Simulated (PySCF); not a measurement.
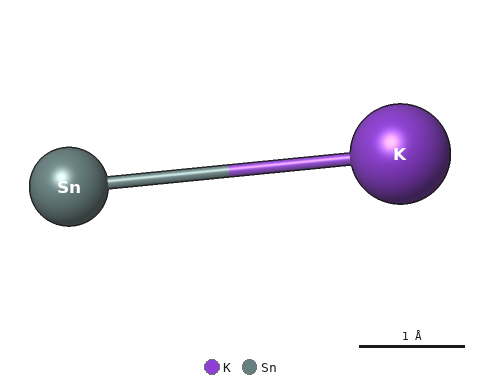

A diatomic species, drawn at its MN15/STO-3G (UKS) bond length. The species is neutral and a spin doublet. Singly occupied orbitals: π↑. Program: PySCF 2.14.0; non-relativistic.

Give the equilibrium distance, the harmonic wavenumber and the dissociation energy to ground-configuration atoms with CCSD/STO-3G (ROHF); HSE06/STO-3G (UKS); MN15/STO-3G (UKS); MP2/STO-3G (ROHF); PBE/STO-3G (UKS); PBE0/STO-3G (UKS); SCS-MP2/STO-3G (ROHF); TPSS/STO-3G (UKS); r2SCAN/STO-3G (UKS).

The species is KSn.

```tsv
level	r_e (Å)	ω_e (cm⁻¹)	D_e (eV)
CCSD/STO-3G (ROHF)	3.273	198	1.29
HSE06/STO-3G (UKS)	3.212	205	1.64
MN15/STO-3G (UKS)	3.181	201	1.82
MP2/STO-3G (ROHF)	3.234	218	1.03
PBE/STO-3G (UKS)	3.219	197	1.85
PBE0/STO-3G (UKS)	3.209	206	1.65
SCS-MP2/STO-3G (ROHF)	3.241	215	1.07
TPSS/STO-3G (UKS)	3.228	200	1.76
r2SCAN/STO-3G (UKS)	3.235	200	1.45
```
